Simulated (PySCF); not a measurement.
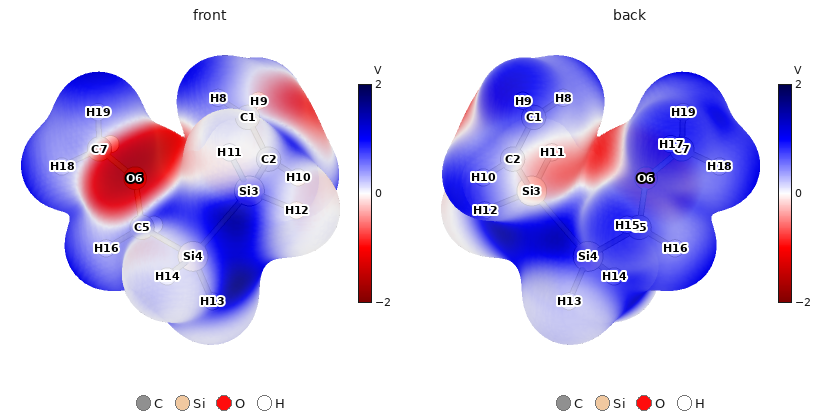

The picture shows: C$_{4}$H$_{12}$OSi$_{2}$ (SMILES C=C[SiH2][SiH2]COC). The molecular electrostatic potential painted on the density surface at 0.004 e/bohr³, seen from the front and from behind; red is negative and blue positive.

Geometry: GFN2-xTB.

The calculation used PySCF, PBE0/pcSseg-1, SCF density, gas phase, non-relativistic.

```xyz
19

C    -1.7776   -1.7706    0.1777
C    -2.1974   -0.5238    0.3229
Si   -1.3384    0.7779    1.3853
Si    0.0449    2.0910    0.0690
C     1.0982    0.8583   -0.9404
O     1.3744   -0.1785   -0.0167
C     2.1275   -1.2296   -0.5552
H    -0.9091   -2.1357    0.7017
H    -2.2723   -2.4852   -0.4649
H    -3.0742   -0.2102   -0.2339
H    -0.6406    0.0992    2.4833
H    -2.4088    1.5839    2.0018
H    -0.5867    2.9923   -0.9097
H     0.9800    2.9374    0.8230
H     0.5568    0.4540   -1.8072
H     2.0344    1.2872   -1.3208
H     1.6107   -1.6901   -1.4077
H     3.1126   -0.8803   -0.8913
H     2.2558   -1.9680    0.2348
```

Describe the electrostatic potential map.

Answer. The most negative region (about −1.5 V, or −35 kcal/mol for a unit charge) lies over O6, the most positive (about +1.5 V, or +35 kcal/mol for a unit charge) over Si3 and Si4. O6 is a likely acceptor of a hydrogen bond.

Timing: the PBE0/pcSseg-1 NMR shielding run behind this (19 atoms in its input) took 71 s on one thread of Arm Neoverse N1, with a peak memory of 0.78 GiB. The host was shared with other jobs.
